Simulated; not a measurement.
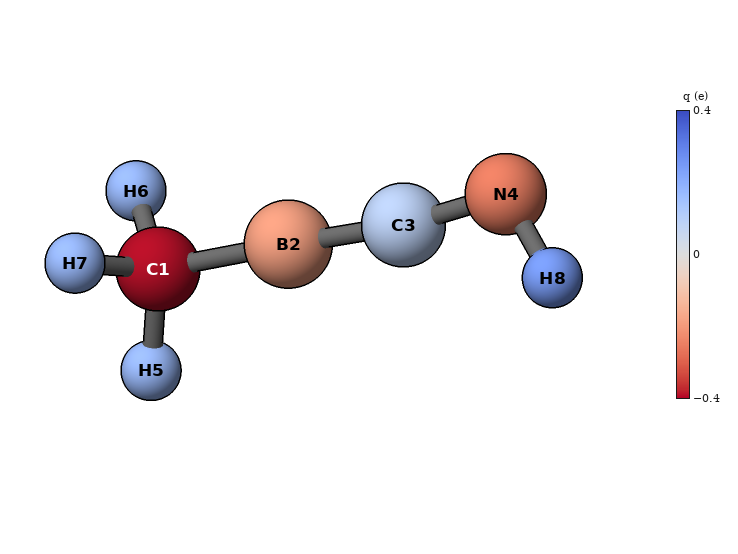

Atoms are coloured by their Mulliken charges. The computed structure is the end point of a PBE0-D4/def2-TZVP optimisation. No frequency run is at hand to confirm it as a minimum. Level of theory: RKS PBE0-D4/def2-TZVP.

**Which atom carries the highest charge (most positive or least negative)?**

H8 (0.24 e).

**And the lowest?**

C1 (−0.39 e).

List the Mulliken charges.

| atom | value (e) |
| --- | --- |
| C1 | −0.39 |
| B2 | −0.18 |
| C3 | 0.09 |
| N4 | −0.25 |
| H5 | 0.16 |
| H6 | 0.16 |
| H7 | 0.17 |
| H8 | 0.24 |

Mulliken values depend strongly on the basis set and can even reverse the polarity of a bond.

The PBE0-D4/def2-TZVP run behind this (8 atoms in its input) took 15 s of wall time on 2 threads of Intel Xeon Platinum 8488C. The host was shared with other jobs. The program was a development build.
